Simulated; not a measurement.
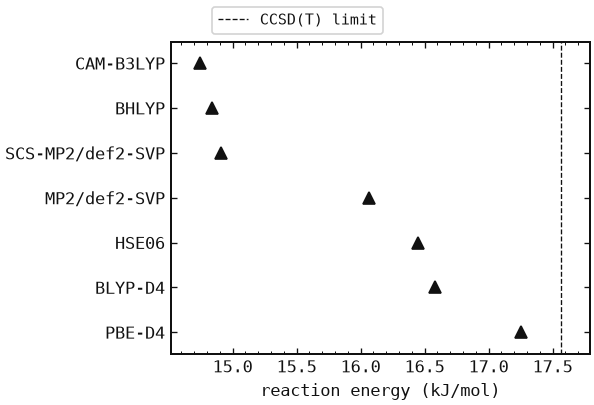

Electronic reaction energy of BGeH₄OF (O[B](F)[GeH3]) + C₂H₆BClS (CCB(S)Cl) → BGeH₃ClF (F[B](Cl)[GeH3]) + C₂H₇BOS (CCB(O)S) (SMILES in brackets) at several levels (functionals in def2-TZVPP unless a basis is named), isolated molecules at PBE0-D4 triple-zeta geometries, minima by their frequencies, no zero-point or thermal terms. The line is frozen-core CCSD(T) at the basis limit (MP2 extrapolated from triple and quadruple zeta, plus CCSD(T) less MP2 in a smaller set). No dispersion term is added to CAM-B3LYP, BHLYP and HSE06. The distance of SCS-MP2/def2-SVP and MP2/def2-SVP to the limit includes basis error.

What range do the values span, the line included?

Answer. From 14.7 kJ/mol (CAM-B3LYP) to 17.6 kJ/mol (CCSD(T) limit).

Give the values.

Answer.
```tsv
level	kJ/mol	less CCSD(T) limit
CAM-B3LYP	14.7	−2.8
BHLYP	14.8	−2.7
SCS-MP2/def2-SVP	14.9	−2.7
MP2/def2-SVP	16.1	−1.5
HSE06	16.4	−1.1
BLYP-D4	16.6	−1.0
PBE-D4	17.3	−0.3
CCSD(T) limit	17.6	0.0
```

Known limits of this run: no scalar relativity up to krypton; outer-core shells are correlated without core-valence functions, which makes the correlated values less sure; one conformer of each flexible molecule.
